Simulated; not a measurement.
# CdMo: the cost of one run

Computed with an electronic-structure code (DFT PBE, scalar-relativistic, plane waves, PAW, unless a step's input says otherwise).

## 1. The system as given

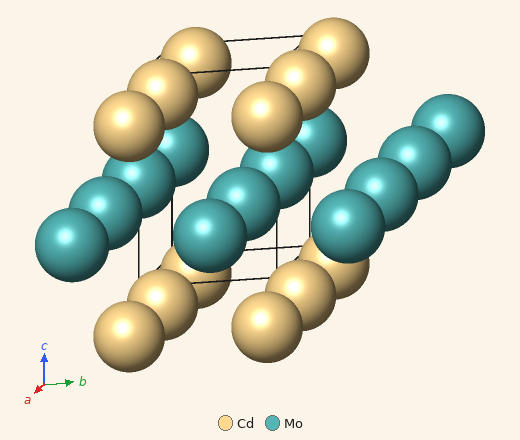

The starting structure, seen slightly off an axis (cadmium orange, molybdenum teal). 3×2×1 cells are drawn. Atoms on the faces are drawn again on the opposite ones.

Coordinates:

```xyz
2
Lattice="3.1415 0.0000 0.0000 -1.5707 2.7206 0.0000 0.0000 0.0000 4.7105" Properties=species:S:1:pos:R:3 pbc="T T T"
Cd    1.5707    0.9069    0.0000
Mo    0.0000    0.0000    2.3552
```

This is candidate A: LiPd type (P-6m2, No. 187).

(A quick probe on a coarse mesh, which set the mesh and smearing, is not shown.)

## 3. Rough relaxation on the coarse mesh (candidate A)

input.yaml

```yaml
crystal:
  lattice:
    - [3.141462442, 0.0, 0.0]
    - [-1.570731221, 2.7205862798, 0.0]
    - [0.0, 0.0, 4.7104923554]
  atoms:
    - { symbol: Cd, position: [0.6666666667, 0.3333333333, 0.0] }
    - { symbol: Mo, position: [0.0, 0.0, 0.5] }
basis:
  ecutwfc: 420
kpoints:
  mp_grid: { grid: [6, 6, 4] }
hamiltonian:
  xc: pbe
scf:
  occupations: { method: gaussian, width: 0.1 }
  lower_state_search: "off"
output:
  forces: true
  stress: true
  eigenvalues: true
relax:
  adjacent_minimum: "off"
  f_tol: 0.04
  max_steps: 70
  cell: { stress_tol: 0.4 }
```

On the command line:

```bash
$ dft run input.yaml --threads 1 --pin off --max-ram 2560MiB --backend cpu --events-out ev --progress --plain --runs-dir out
```

Q: Estimate wall time and peak memory on 1 thread of Arm Neoverse V1, shared host.

About 11 s, with a peak of 0.31 GiB.
